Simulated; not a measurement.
## Geometry relaxation, with input and output: F$_{2}$ (charge +1) (part 2 of 2)

The same run, continued: F$_{2}$, charge +1, multiplicity 2; MP2/6-31G*, UHF. The run did not end well. The starting geometry was optimised with MP2/6-31G*.

Geometry of the input (Å):
```
F  -0.6031  0.2194  -0.3047
F  0.6031  -0.2194  0.3047
```

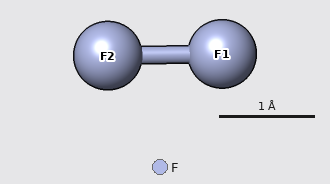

The geometry at step 37 of the log (ball-and-stick view, seen on its broad side; atoms are numbered from 1 in the order of the input).

Trajectory as extended XYZ, continued:
```
2
Properties=species:S:1:pos:R:3:forces:R:3 step=16 energy=-5400.14772 accepted=F
F    -0.5012    0.1823   -0.2532  -10.7777   3.9205  -5.4452
F     0.5012   -0.1823    0.2532   10.7777  -3.9205   5.4452
2
Properties=species:S:1:pos:R:3:forces:R:3 step=17 energy=-5400.16167 accepted=F
F    -0.5017    0.1825   -0.2534  -10.6735   3.8826  -5.3925
F     0.5017   -0.1825    0.2534   10.6735  -3.8826   5.3925
2
Properties=species:S:1:pos:R:3:forces:R:3 step=18 energy=-5400.16643
F    -0.5018    0.1825   -0.2535    6.1287  -2.2294   3.0964
F     0.5018   -0.1825    0.2535   -6.1287   2.2294  -3.0964
2
Properties=species:S:1:pos:R:3:forces:R:3 step=19 energy=-5399.90041 accepted=F
F    -0.4935    0.1795   -0.2494  -12.5898   4.5797  -6.3606
F     0.4935   -0.1795    0.2494   12.5898  -4.5797   6.3606
2
Properties=species:S:1:pos:R:3:forces:R:3 step=20 energy=-5400.15218 accepted=F
F    -0.5013    0.1824   -0.2533  -10.7444   3.9084  -5.4283
F     0.5013   -0.1824    0.2533   10.7444  -3.9084   5.4283
2
Properties=species:S:1:pos:R:3:forces:R:3 step=21 energy=-5400.16055 accepted=F
F    -0.5016    0.1825   -0.2534  -10.6819   3.8856  -5.3967
F     0.5016   -0.1825    0.2534   10.6819  -3.8856   5.3967
2
Properties=species:S:1:pos:R:3:forces:R:3 step=22 energy=-5400.16444 accepted=F
F    -0.5017    0.1825   -0.2535  -10.6527   3.8750  -5.3820
F     0.5017   -0.1825    0.2535   10.6527  -3.8750   5.3820
2
Properties=species:S:1:pos:R:3:forces:R:3 step=23 energy=-5400.16556 accepted=F
F    -0.5018    0.1825   -0.2535  -10.6444   3.8720  -5.3778
F     0.5018   -0.1825    0.2535   10.6444  -3.8720   5.3778
2
Properties=species:S:1:pos:R:3:forces:R:3 step=24 energy=-5400.16611 accepted=F
F    -0.5018    0.1825   -0.2535  -10.6402   3.8705  -5.3757
F     0.5018   -0.1825    0.2535   10.6402  -3.8705   5.3757
2
Properties=species:S:1:pos:R:3:forces:R:3 step=25 energy=-5400.16639 accepted=F
F    -0.5018    0.1825   -0.2535  -10.6381   3.8697  -5.3746
F     0.5018   -0.1825    0.2535   10.6381  -3.8697   5.3746
2
Properties=species:S:1:pos:R:3:forces:R:3 step=26 energy=-5400.16651
F    -0.5018    0.1825   -0.2535    6.1293  -2.2296   3.0967
F     0.5018   -0.1825    0.2535   -6.1293   2.2296  -3.0967
2
Properties=species:S:1:pos:R:3:forces:R:3 step=27 energy=-5399.90024 accepted=F
F    -0.4935    0.1795   -0.2493  -12.5910   4.5801  -6.3612
F     0.4935   -0.1795    0.2493   12.5910  -4.5801   6.3612
2
Properties=species:S:1:pos:R:3:forces:R:3 step=28 energy=-5400.16143 accepted=F
F    -0.5016    0.1825   -0.2534  -10.6753   3.8832  -5.3934
F     0.5016   -0.1825    0.2534   10.6753  -3.8832   5.3934
2
Properties=species:S:1:pos:R:3:forces:R:3 step=29 energy=-5400.16467 accepted=F
F    -0.5018    0.1825   -0.2535  -10.6510   3.8744  -5.3811
F     0.5018   -0.1825    0.2535   10.6510  -3.8744   5.3811
2
Properties=species:S:1:pos:R:3:forces:R:3 step=30 energy=-5400.16585 accepted=F
F    -0.5018    0.1825   -0.2535  -10.6422   3.8712  -5.3767
F     0.5018   -0.1825    0.2535   10.6422  -3.8712   5.3767
2
Properties=species:S:1:pos:R:3:forces:R:3 step=31 energy=-5400.16619 accepted=F
F    -0.5018    0.1825   -0.2535  -10.6396   3.8703  -5.3754
F     0.5018   -0.1825    0.2535   10.6396  -3.8703   5.3754
2
Properties=species:S:1:pos:R:3:forces:R:3 step=32 energy=-5400.16636 accepted=F
F    -0.5018    0.1825   -0.2535  -10.6384   3.8698  -5.3747
F     0.5018   -0.1825    0.2535   10.6384  -3.8698   5.3747
2
Properties=species:S:1:pos:R:3:forces:R:3 step=33 energy=-5400.16645 accepted=F
F    -0.5018    0.1825   -0.2535  -10.6377   3.8696  -5.3744
F     0.5018   -0.1825    0.2535   10.6377  -3.8696   5.3744
2
Properties=species:S:1:pos:R:3:forces:R:3 step=34 energy=-5400.16649 accepted=F
F    -0.5018    0.1825   -0.2535  -10.6374   3.8695  -5.3743
F     0.5018   -0.1825    0.2535   10.6374  -3.8695   5.3743
2
Properties=species:S:1:pos:R:3:forces:R:3 step=35 energy=-5400.16651
F    -0.5018    0.1825   -0.2535  -10.6373   3.8694  -5.3742
F     0.5018   -0.1825    0.2535   10.6373  -3.8694   5.3742
2
Properties=species:S:1:pos:R:3:forces:R:3 step=36 energy=-5400.16652
F    -0.5018    0.1825   -0.2535  -10.6372   3.8694  -5.3741
F     0.5018   -0.1825    0.2535   10.6372  -3.8694   5.3741
2
Properties=species:S:1:pos:R:3:forces:R:3 step=37 energy=-5399.98140 accepted=F
F    -0.5142    0.1871   -0.2598    4.7335  -1.7219   2.3915
F     0.5142   -0.1871    0.2598   -4.7335   1.7219  -2.3915
2
Properties=species:S:1:pos:R:3:forces:R:3 step=38 energy=-5400.06795 accepted=F
F    -0.5080    0.1848   -0.2567    5.3432  -1.9437   2.6995
F     0.5080   -0.1848    0.2567   -5.3432   1.9437  -2.6995
2
Properties=species:S:1:pos:R:3:forces:R:3 step=39 energy=-5400.11554 accepted=F
F    -0.5049    0.1837   -0.2551    5.7136  -2.0784   2.8866
F     0.5049   -0.1837    0.2551   -5.7136   2.0784  -2.8866
2
Properties=species:S:1:pos:R:3:forces:R:3 step=40 energy=-5400.14058 accepted=F
F    -0.5034    0.1831   -0.2543    5.9157  -2.1519   2.9888
F     0.5034   -0.1831    0.2543   -5.9157   2.1519  -2.9888
2
Properties=species:S:1:pos:R:3:forces:R:3 step=41 energy=-5400.15343 accepted=F
F    -0.5026    0.1828   -0.2539    6.0203  -2.1900   3.0416
F     0.5026   -0.1828    0.2539   -6.0203   2.1900  -3.0416
2
Properties=species:S:1:pos:R:3:forces:R:3 step=42 energy=-5400.15994 accepted=F
F    -0.5022    0.1827   -0.2537    6.0741  -2.2095   3.0688
F     0.5022   -0.1827    0.2537   -6.0741   2.2095  -3.0688
2
Properties=species:S:1:pos:R:3:forces:R:3 step=43 energy=-5400.16322 accepted=F
F    -0.5020    0.1826   -0.2536    6.1024  -2.2198   3.0831
F     0.5020   -0.1826    0.2536   -6.1024   2.2198  -3.0831
2
Properties=species:S:1:pos:R:3:forces:R:3 step=44 energy=-5400.16486 accepted=F
F    -0.5019    0.1826   -0.2536    6.1157  -2.2247   3.0898
F     0.5019   -0.1826    0.2536   -6.1157   2.2247  -3.0898
2
Properties=species:S:1:pos:R:3:forces:R:3 step=45 energy=-5400.16569 accepted=F
F    -0.5019    0.1826   -0.2536    6.1226  -2.2272   3.0933
F     0.5019   -0.1826    0.2536   -6.1226   2.2272  -3.0933
2
Properties=species:S:1:pos:R:3:forces:R:3 step=46 energy=-5400.16610 accepted=F
F    -0.5018    0.1826   -0.2535    6.1260  -2.2284   3.0950
F     0.5018   -0.1826    0.2535   -6.1260   2.2284  -3.0950
2
Properties=species:S:1:pos:R:3:forces:R:3 step=47 energy=-5400.16630 accepted=F
F    -0.5018    0.1825   -0.2535    6.1277  -2.2290   3.0958
F     0.5018   -0.1825    0.2535   -6.1277   2.2290  -3.0958
2
Properties=species:S:1:pos:R:3:forces:R:3 step=48 energy=-5400.03490 accepted=F
F    -0.5103    0.1856   -0.2578    5.0991  -1.8549   2.5762
F     0.5103   -0.1856    0.2578   -5.0991   1.8549  -2.5762
2
Properties=species:S:1:pos:R:3:forces:R:3 step=49 energy=-5400.09767 accepted=F
F    -0.5061    0.1841   -0.2557    5.5723  -2.0270   2.8152
F     0.5061   -0.1841    0.2557   -5.5723   2.0270  -2.8152
2
Properties=species:S:1:pos:R:3:forces:R:3 step=50 energy=-5400.13127 accepted=F
F    -0.5039    0.1833   -0.2546    5.8401  -2.1244   2.9505
F     0.5039   -0.1833    0.2546   -5.8401   2.1244  -2.9505
2
Properties=species:S:1:pos:R:3:forces:R:3 step=51 energy=-5400.14868 accepted=F
F    -0.5029    0.1829   -0.2541    5.9814  -2.1758   3.0219
F     0.5029   -0.1829    0.2541   -5.9814   2.1758  -3.0219
2
Properties=species:S:1:pos:R:3:forces:R:3 step=52 energy=-5400.15754 accepted=F
F    -0.5023    0.1827   -0.2538    6.0542  -2.2023   3.0587
F     0.5023   -0.1827    0.2538   -6.0542   2.2023  -3.0587
2
Properties=species:S:1:pos:R:3:forces:R:3 step=53 energy=-5400.16201 accepted=F
F    -0.5021    0.1826   -0.2537    6.0915  -2.2159   3.0776
F     0.5021   -0.1826    0.2537   -6.0915   2.2159  -3.0776
2
Properties=species:S:1:pos:R:3:forces:R:3 step=54 energy=-5400.16426 accepted=F
F    -0.5020    0.1826   -0.2536    6.1108  -2.2229   3.0873
F     0.5020   -0.1826    0.2536   -6.1108   2.2229  -3.0873
2
Properties=species:S:1:pos:R:3:forces:R:3 step=55 energy=-5400.16538 accepted=F
F    -0.5019    0.1826   -0.2536    6.1199  -2.2262   3.0919
F     0.5019   -0.1826    0.2536   -6.1199   2.2262  -3.0919
2
Properties=species:S:1:pos:R:3:forces:R:3 step=56 energy=-5400.16595 accepted=F
F    -0.5019    0.1826   -0.2535    6.1247  -2.2279   3.0943
F     0.5019   -0.1826    0.2535   -6.1247   2.2279  -3.0943
2
Properties=species:S:1:pos:R:3:forces:R:3 step=57 energy=-5400.16623 accepted=F
F    -0.5018    0.1825   -0.2535    6.1270  -2.2288   3.0955
F     0.5018   -0.1825    0.2535   -6.1270   2.2288  -3.0955
2
Properties=species:S:1:pos:R:3:forces:R:3 step=58 energy=-5400.16637 accepted=F
F    -0.5018    0.1825   -0.2535    6.1282  -2.2292   3.0961
F     0.5018   -0.1825    0.2535   -6.1282   2.2292  -3.0961
```

Outcome:

- outcome: not converged
- hardware: 1 thread of Arm Neoverse V2, 24 GiB of memory available, shared host
- wall time: 12 s
- peak memory: 0.081 GiB

The run did not converge: “geometry relaxation stalled after 58 steps at max|allowed force component| = 1.06e1 eV/Å: a line search along the steepest descent rejected every trial down to a displacement of 9.8e-6 Å, where the energy changed by +1.53e-4 eV against the -2.45e-4 eV the forces predict — the energy disagrees with the forces at that scale, which further steps cannot mend …” Its last values aren't those of a finished run.
